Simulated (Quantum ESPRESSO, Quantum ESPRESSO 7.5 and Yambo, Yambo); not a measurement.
# OsBrCl (1T monolayer (Janus)): G0W0 with and without spin-orbit coupling

Is the spin-orbit change of the gap of OsBrCl (1T monolayer (Janus)) the same in DFT and in GW?

Program: Quantum ESPRESSO 7.5 and Yambo 5.3.0. Level of theory: PBE and many-body steps on it, plane waves. Results are calculated unless marked as measured.

## (1) Starting point

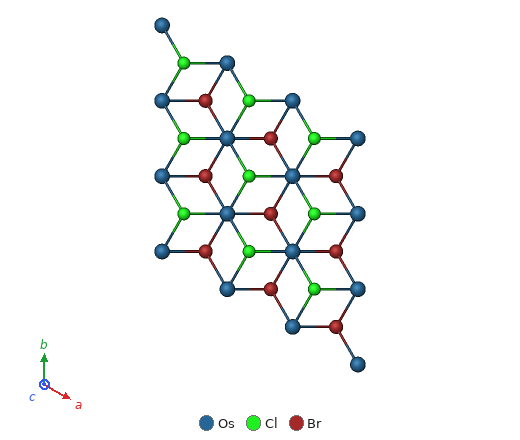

The starting structure, seen from above (osmium blue, chlorine green, bromine red). 3×3×1 cells are drawn. Some periodic images of atoms are drawn too.

The cell holds 3 atoms: 1 Os, 1 Cl and 1 Br. Cell: a = 3.748 Å, b = 3.748 Å, c = 15.000 Å, α = 90.0°, β = 90.0°, γ = 120.0°. Vacuum lies along c.

The structure was relaxed with PBE. The runs that relaxed it are not among those shown. Spin-orbit coupling is left out unless a step names it.

## (2) Empty states on the mesh, 6×6×1 mesh, 119 bands

This step: Quantum ESPRESSO 7.5; DFT, PBE, plane waves, norm-conserving pseudopotentials.

The sums over transitions need many empty states on a uniform mesh; this step solves for them.

Input file pw.in:

```
&control
  calculation = 'nscf'
  prefix = 'x'
  outdir = 'o'
  pseudo_dir = 'pseudo'
/
&system
  ibrav = 0
  nat = 3
  ntyp = 3
  ecutwfc = 76.0
  nbnd = 119
  force_symmorphic = .true.
/
&electrons
  conv_thr = 1e-9
  electron_maxstep = 80
  diago_full_acc = .true.
  diago_thr_init = 5e-6
/
ATOMIC_SPECIES
  Os 190.23 Os.upf
  Cl 35.45 Cl.upf
  Br 79.904 Br.upf
CELL_PARAMETERS angstrom
  3.7482844568 -0.0000000002 0.0000000000
  -1.8741422282 3.2461095603 0.0000000000
  0.0000000000 0.0000000000 15.0000000000
ATOMIC_POSITIONS crystal
  Os 0.0000000000 0.0000000000 0.5012446120
  Cl 0.3333333333 0.6666666667 0.5801311810
  Br 0.6666666667 0.3333333333 0.4186242070
K_POINTS automatic
  6 6 1 0 0 0
```

Command:

```sh
$ OMP_NUM_THREADS=1 mpirun -n 4 pw.x -nk 4 -in pw.in > pw.out
```

The program printed:

```text
Program PWSCF v.7.5 starts

     This program is part of the open-source Quantum ESPRESSO suite
     for quantum simulation of materials; please cite
         "P. Giannozzi et al., J. Phys.:Condens. Matter 21 395502 (2009);
         "P. Giannozzi et al., J. Phys.:Condens. Matter 29 465901 (2017);
         "P. Giannozzi et al., J. Chem. Phys. 152 154105 (2020);
     in publications or presentations arising from this work. More details at

     Atomic positions and unit cell read from directory:
     o/x.save/

     Message from routine setup:
[...]
26.3272  26.3649  26.8012  27.0002  27.6300  27.7289  27.9603  28.3503
     [... 3 further rows ...]
    35.0804  35.3434  35.4282  35.4966  35.8349  36.2044  36.3098  36.7628
    36.8430  37.2027  37.3761  37.4657  37.6448  37.9145  38.4428

          k =-0.0000-0.5774 0.0000 ( 13816 PWs)   bands (ev):

     [... further k-points ...]

     highest occupied, lowest unoccupied level (ev):     0.9322    2.3993

     XML data file, pseudopotentials, collected wavefunctions

=------------------------------------------------------------------------------=
   JOB DONE.
=------------------------------------------------------------------------------=
```

Wall time 33 s (4 MPI ranks of Arm Neoverse V1, shared host); peak memory 0.89 GiB; 2.2 min of CPU time.

This step gave:

| Item | Value |
| --- | --- |
| gap | 1.467 eV |
| k of the valence top | 0, 0.1667, 0 |
| k of the conduction bottom | 0, 0.1667, 0 |
| least direct gap | 1.467 eV |
| k points computed | 7 |
| lowest point of the top converged band, above the valence top | 37.16 eV |

On this mesh the gap is 1.467 eV.

The density comes from a self-consistent run that is not shown.

## (3) Conversion and set-up

This step: Yambo 5.3.0; conversion and set-up on PBE, plane waves, norm-conserving pseudopotentials.

The states are converted to the many-body program's format and the q mesh is built.

Command:

```sh
$ (cd o/x.save; p2y > p2y.log; mv SAVE ../..); yambo > setup.log
```

The program printed:

```text
 Yambo, version 5.3.0

 [02] CORE Variables Setup
 =========================

  [02.01] Unit cells
  ==================

  Cell kind             :  HCP
  Atoms in the cell     :  Os  Cl  Br
  number of Os atoms    :  1
  number of Cl atoms    :  1
  number of Br atoms    :  1

  List of atomic masses
  Mass of Os    :  190.2300
  Mass of Cl    :  35.45000
  Mass of Br    :  79.90400

  List of atomic coordinates    : [cc]
  Os1       :   0.00000   0.00000  14.20823  order 1
  Cl1       : -0.10220E-09   4.0895       16.444      order 2
[...]
BZ  Q-points                                      :   36

 K/Q-points units:
 rlu = crystal or reduced units; cc = cartesian coordinates; iku = interal k-units

 Q [1]          [rlu]:  0.000000  0.000000  0.000000
 Q [2]          [rlu]: -0.14803E-16  0.16667       0.0000
 Q [3]          [rlu]: -0.29605E-16  0.33333       0.0000
 Q [4]          [rlu]:  0.44408E-16 -0.50000       0.0000
 Q [5]          [rlu]:  0.166667  0.166667  0.000000
 Q [6]          [rlu]:  0.166667  0.333333  0.000000
 Q [7]          [rlu]:  0.333333  0.333333  0.000000

  [03.01] X indexes
  =================

   [03.01.01] Sigma indexes
   ========================

 [06] Game Over & Game summary
```

## (4) Scalar-relativistic

Now the one-shot GW correction: screening in the RPA, then the self-energy of the levels asked for.

This step: G0W0 on PBE, plane waves, norm-conserving pseudopotentials.

Input file gw1.in:

```
HF_and_locXC
gw0
dyson
ppa
em1d
rim_cut
rim_w
RandQpts= 3000000
RandGvec= 100 RL
CUTGeo= "slab z"
RandGvecW= 9 RL
EXXRLvcs= 76 Ry
VXCRLvcs= 304 Ry
Chimod= "HARTREE"
% BndsRnXp
 1 | 119 |
%
NGsBlkXp= 8 Ry
% LongDrXp
 1 | 1 | 0 |
%
% GbndRnge
 1 | 119 |
%
DysSolver= "n"
ExtendOut
PPAPntXp= 27.21138 eV
% QPkrange
 2 | 2 | 19 | 22 |
 1 | 1 | 19 | 22 |
%
```

Command:

```sh
$ OMP_NUM_THREADS=1 mpirun -n 4 yambo -F gw1.in -J gw1 -C gw1 > gw1.log
```

The program printed:

```text
 Yambo, version 5.3.0

 [02] CORE Variables Setup
 =========================

  [... cell, symmetries and grids as in the set-up ...]

  [02.05] Energies & Occupations
  ==============================

  [X] === General ===
  [X] Electronic Temperature                        :  0.000000  0.000000 [eV K]
  [X] Bosonic    Temperature                        :  0.000000  0.000000 [eV K]
  [X] Finite Temperature mode                       : no
  [X] El. density                                   :  0.21917E+24 [cm-3]
  [X] Fermi Level                                   :  0.932187 [eV]

  [X] === Gaps and Widths ===
  [X] Conduction Band Min                           :  1.467119 [eV]
  [X] Valence Band Max                              :  0.000000 [eV]
  [X] Filled Bands                                  :  20
  [X] Empty Bands                                   :   21  119
  [X] Direct Gap                                    :  1.467119 [eV]
  [X] Direct Gap localized at k                     :  2
  [X] Indirect Gap                                  :  1.467119 [eV]
  [X] Indirect Gap between kpts                     :  2  2
  [X] Last valence band width                       :  0.501304 [eV]
  [X] 1st conduction band width                     :  0.817342 [eV]

 [03] Transferred momenta grid and indexing
 ==========================================

 IBZ Q-points                                      :   7
 BZ  Q-points                                      :   36

 K/Q-points units:
 rlu = crystal or reduced units; cc = cartesian coordinates; iku = interal k-units

 Q [1]          [rlu]:  0.000000  0.000000  0.000000
 Q [2]          [rlu]: -0.14803E-16  0.16667       0.0000
 Q [3]          [rlu]: -0.29605E-16  0.33333       0.0000
 Q [4]          [rlu]:  0.44408E-16 -0.50000       0.0000
 Q [5]          [rlu]:  0.166667  0.166667  0.000000
 Q [6]          [rlu]:  0.166667  0.333333  0.000000
 Q [7]          [rlu]:  0.333333  0.333333  0.000000

 [04] Coloumb potential Random Integration (RIM)
 ===============================================

 Performing RIM of v_slab

  [04.01] RIM initialization
  ==========================

  * Diagonal components only detected *

  8 x (sBL volume)        :  0.044755 [a.u.]
  sBZ random points       :  3000000
  Points outside the sBZ  :  24001124
  RL volume               :  0.201398 [a.u.]
  Integrated volume       :  0.201389 [a.u.]

  [04.02] RIM integrals
  =====================

  Gamma point sphere radius             :  0.040084 [a.u.]
  Points outside the sphere             :  2398760
  [Int_sBZ(q=0) 1/q^2]*(Vol_sBZ)^(-1/3) =:  7.508551
                                 should be <:  7.795600

  Summary of Coulomb integrals for non-metallic bands |Q|[au] RIM/Bare

  Q [1] 0.100000E-4 0.963178 * Q [2] 0.170713 1.006468
  Q [5] 0.295684 1.026850 * Q [3] 0.341426 1.024939
  Q [6] 0.451664 1.017901 * Q [4] 0.512139 1.014839
  Q [7] 0.591367 1.011252
  Non-periodic chartesian directions : none
  Optical renormalization            :  28.34589 [au]
  Polarizability dimension           : length

 [05] Coloumb potential CutOffslab
 =================================

 Cut directionsZ
 Slab Cutoff:Z
 Symmetry test passed : yes

 [06] Dipoles
 ============

  [06.01] Setup: observables and procedures
  =========================================

  [WARNING] [x,Vnl] slows the Dipoles computation. To neglect it rename the ns.kb_pp file

 [07] Dynamic Dielectric Matrix (PPA)
 ====================================

 [WR./gw1//ndb.pp]---------------------------------------------------------------
  Brillouin Zone Q/K grids (IBZ/BZ)                :    7   36    7   36
  RL vectors                                       :  16655 [WF]
  Coulomb cutoff potential                         : slab z
  Electronic Temperature                           :  0.000000 [K]
  Bosonic    Temperature                           :  0.000000 [K]
  PPA    diel. fun.  energies                      : Perdew, Burke & Ernzerhof(X)+Perdew, Burke & Ernzerhof(C)
[...]
X Time ordering                                  : R
  X Hxc Kernel                                     : HARTREE
  X Drude frequency                                :  0.000000  0.000000
  X poles                                          :  100.0000 [o/o]
  RL vectors in the sum                            :  16655
  [r,Vnl] included                                 : yes
  Field direction                                  :  0.707107E-5  0.707107E-5   0.00000
  BZ energy Double Grid                            : no
  BZ energy DbGd points                            : 0
  BZ Q point size factor                           : -1.000000
  X Optical Averaged directions                    : none

 [08] Local Exchange-Correlation + Non-Local Fock
 ================================================

 [VXC] Plane waves :  110305
 [EXS] Plane waves :  13723

 QP @ state[ 1 ] K range:  1  2
 QP @ state[ 1 ] b range:  19  22

 [xc] Functional : Perdew, Burke & Ernzerhof(X)+Perdew, Burke & Ernzerhof(C)
 [xc] LIBXC used to calculate xc functional
  PP Number of Atomic Species                      :  3
  NLCC RL compoments                               :  110305
  PP Number of Atomic Species                      :  3
  NLCC RL compoments                               :  110305

 [xc] E_xc :  -24.97173 [Ha]
      E_xc :  -49.94345 [Ry]

  Local XC kind (lXC) : Perdew, Burke & Ernzerhof(X)+Perdew, Burke & Ernzerhof(C)
  Non-Local XC kind (nlXC) : Hartree-Fock

  Corrections @ K [1] :  [eV]
 <19|nlXC|19> = -20.79701 -0.22121E-17 <19|lXC|19> = -17.47729  0.000000
 <20|nlXC|20> = -20.10060  0.72238E-17 <20|lXC|20> = -16.87143  0.000000
 <21|nlXC|21> = -13.15699 -0.39822E-18 <21|lXC|21> = -17.98398 -0.75527E-15
 <22|nlXC|22> = -13.15704 -0.24828E-17 <22|lXC|22> = -17.98401  0.000000

  Corrections @ K [2] :  [eV]
 <19|nlXC|19> = -21.16659 -0.11608E-16 <19|lXC|19> = -17.76661 -0.37763E-15
 <20|nlXC|20> = -21.08829  0.13285E-17 <20|lXC|20> = -17.71343  0.000000
 <21|nlXC|21> = -11.71416  0.57404E-18 <21|lXC|21> = -16.33371 -0.18882E-15
 <22|nlXC|22> = -12.83380 -0.22379E-17 <22|lXC|22> = -17.76890  0.23602E-15

 [09] Dyson equation: Newton solver
 ==================================

  [09.01] RIM-W interpolation
  ===========================

  [WARNING] RIM-W works only for 2D semiconductors with slab cutoff
  Found compatible q grid: 2D
  q_min[ 1 ]:  0.16667      0.24263E-11   0.0000     [rlu]
   0.166667  0.083333  0.000000 [iku]
  q_min[ 2 ]:  0.14803E-16  0.16667       0.0000     [rlu]
   0.10269E-10  0.16667       0.0000     [iku]
  G-vectors :   9
  G-vectors loaded:   63
  Number of interpolated frequencies:  2

  Evaluating coefficients q = 0
  Evaluating coefficients q = 0

  [09.02] RIM-W integrals
  =======================

  8 x (sBL volume)        :  0.044755 [a.u.]
  sBZ random points       :  3000000
  Points outside the sBZ  :  24001124
  RL volume               :  0.201398 [a.u.]
  Integrated volume       :  0.201389 [a.u.]

  [09.03] RIM integrals
  =====================

  Comparison between head Wc = W - v averages: < Wc > [au] RIM-W/RIM

   < -Wc [Q = 1] > 0.289771E-1 0.287492E-4 * < -Wc [Q = 2] > 0.004934 0.004754
   < -Wc [Q = 3] > 0.896608E-3 0.878418E-3 * < -Wc [Q = 4] > 0.302077E-3 0.298528E-3
   < -Wc [Q = 5] > 0.001307 0.001276 * < -Wc [Q = 6] > 0.426054E-3 0.420500E-3
   < -Wc [Q = 7] > 0.202835E-3 0.201149E-3

  Comparison between head Wc = W - v averages: < Wc > [au] RIM-W/RIM

   < -Wc [G = 1,G`=0] > 0.289771E-1 0.287492E-4 * < -Wc [G = 2,G`=0] >-0.001978 0.000000
   < -Wc [G = 3,G`=0] >-0.001978 0.000000 * < -Wc [G = 4,G`=0] > 0.645665E-4  0.00000
   < -Wc [G = 5,G`=0] > 0.645889E-4  0.00000 * < -Wc [G = 6,G`=0] > 0.666146E-4  0.00000
   < -Wc [G = 7,G`=0] > 0.665950E-4  0.00000 * < -Wc [G = 8,G`=0] >-0.201106E-4  0.00000
   < -Wc [G = 9,G`=0] >-0.201099E-4  0.00000

 [10] G0W0 (W PPA)
 =================

 [  GW  ] Bands range     :    1  119
 [GW/PPA] G damping       :  0.100000 [eV]

 QP @ state[ 1 ] K range:  1  2
 QP @ state[ 1 ] b range:  19  22

  Sc/G bands                                       :    1  119
  Sc/G damping                                     :  0.100000 ev
  Sc bands terminator                              : no
  Sx RL components                                 :  13723

  QP @ state[ 1 ] K range                          :  1  2
  QP @ state[ 1 ] b range                          :  19  22
  GF energies kind                                 : Perdew, Burke & Ernzerhof(X)+Perdew, Burke & Ernzerhof(C)
  GF WF`s kind                                     : Perdew, Burke & Ernzerhof(X)+Perdew, Burke & Ernzerhof(C)
  Xs energies kind                                 : Perdew, Burke & Ernzerhof(X)+Perdew, Burke & Ernzerhof(C)
  Xs WF`s kind                                     : Perdew, Burke & Ernzerhof(X)+Perdew, Burke & Ernzerhof(C)

 [14] Game Over & Game summary
```

This step gave:

```
G0W0 gap on the points computed              : 2.834 eV
starting gap on the mesh                     : 1.467 eV
k of the valence top                         : 0, 0.1667, 0
k of the conduction bottom                   : 0, 0.1667, 0
least direct G0W0 gap on the computed points : 2.834 eV
Z at the valence top                         : 0.7654
Z at the conduction bottom                   : 0.7798
```

The gap on the mesh goes from 1.47 eV to 2.83 eV, a correction of +1.37 eV.

## (5) Empty states on the mesh, 6×6×1 mesh, 238 bands

This step: Quantum ESPRESSO 7.5; DFT, PBE with spin-orbit coupling, plane waves, norm-conserving pseudopotentials.

pw.in, as its differences from that of step 2:

```diff
@@ -11,4 +11,6 @@
   ecutwfc = 76.0
-  nbnd = 119
+  nbnd = 238
   force_symmorphic = .true.
+  noncolin = .true.
+  lspinorb = .true.
 /
```

Command:

```sh
$ OMP_NUM_THREADS=1 mpirun -n 4 pw.x -nk 4 -in pw.in > pw.out
```

The program printed:

```text
[banner, memory and clock lines left out]
Program PWSCF v.7.5 starts

     Atomic positions and unit cell read from directory:
     o/x.save/

     Message from routine setup:
     using ibrav=0 with symmetry is DISCOURAGED, use correct ibrav instead

     G-vector sticks info

     bravais-lattice index     =            0
     lattice parameter (alat)  =       7.0832  a.u.
     unit-cell volume          =    1231.6394 (a.u.)^3
     number of atoms/cell      =            3
     number of atomic types    =            3
     number of electrons       =        40.00
[...]
[... 18 further rows ...]
[...]
39.5519  39.5542  39.9913  40.0074  40.2920  40.3062

          k = 0.0000 0.3849 0.0000 ( 13795 PWs)   bands (ev):

[...]
12.8764  12.8792  13.0867  13.0920  13.8114  13.8157  14.5753  14.6480
     [... 18 further rows ...]
    36.8434  36.8533  37.1963  37.2010  37.3405  37.3884  37.4663  37.4730
    37.6460  37.6464  37.9056  37.9074  38.4410  38.4420

          k =-0.0000-0.5774 0.0000 ( 13816 PWs)   bands (ev):

     [... further k-points ...]

     highest occupied, lowest unoccupied level (ev):     1.0258    2.4141

     XML data file, pseudopotentials, collected wavefunctions
```

Elapsed: 3.6 min, on 4 MPI ranks; peak memory 2.5 GiB; 14 min of CPU time.

Numbers from this step:

| Property | Result |
| --- | --- |
| gap | 1.388 eV |
| k of the valence top | 0, 0.1667, 0 |
| k of the conduction bottom | 0, 0.1667, 0 |
| least direct gap | 1.388 eV |
| k points computed | 7 |
| lowest point of the top converged band, above the valence top | 37.06 eV |

On this mesh the gap is 1.388 eV.

The density comes from a self-consistent run that is not shown, made with spin-orbit coupling and fully relativistic files.

(Part 1 of 2 ends here.)

[Paths, hosts, dates, memory and timing lines, banners, echoed tables and standing remarks are left out of the program output.]

[Logs are printed without paths, hosts, clocks, repeated set-up lines and the standing remarks that a program may print on its own settings, such as how far it seeks lower states.]

[Runs of the session that timed out or met a known fault of the program may be left out.]

[Hosts, paths, dates, database ids (printed as entryN), source tags and the programs' standing remarks are cut or masked in the printed files.]
